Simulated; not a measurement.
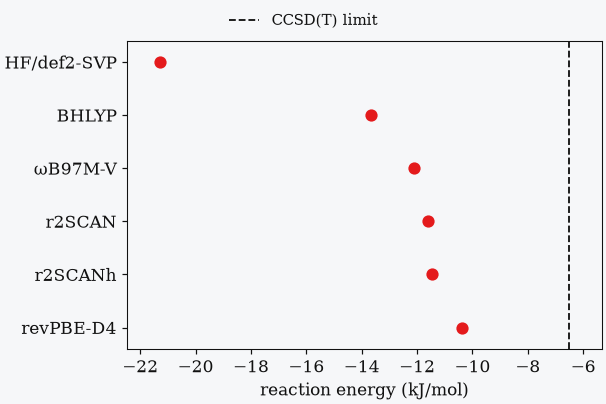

Electronic reaction energy of BBr₃ (BrB(Br)Br) + HCl (Cl) → BBr₂Cl (ClB(Br)Br) + HBr (Br) (SMILES in brackets) at several levels (functionals in def2-TZVPP unless a basis is named), isolated molecules at PBE0-D4 triple-zeta geometries, minima by their frequencies, no zero-point or thermal terms. The line is frozen-core CCSD(T) at the basis limit (MP2 extrapolated from triple and quadruple zeta, plus CCSD(T) less MP2 in a smaller set). No dispersion term is added to BHLYP, r2SCAN and r2SCANh. The distance of HF/def2-SVP to the limit includes basis error.

What do zero-point energy and temperature add?

Zero-point change −0.5 kJ/mol; at 298.15 K and 1 bar the CCSD(T) limit plus thermal terms gives an enthalpy of reaction of −7.6 and a free energy of −10.4 kJ/mol (harmonic PBE0-D4 modes, ideal gas).

Give the values.

```csv
level,kJ/mol,less CCSD(T) limit
HF/def2-SVP,−21.3,−14.8
BHLYP,−13.7,−7.2
ωB97M-V,−12.1,−5.6
r2SCAN,−11.6,−5.1
r2SCANh,−11.5,−5.0
revPBE-D4,−10.4,−3.9
CCSD(T) limit,−6.5,0.0
```

Known limits of this run: no scalar relativity up to krypton; outer-core shells are correlated without core-valence functions, which makes the correlated values less sure.
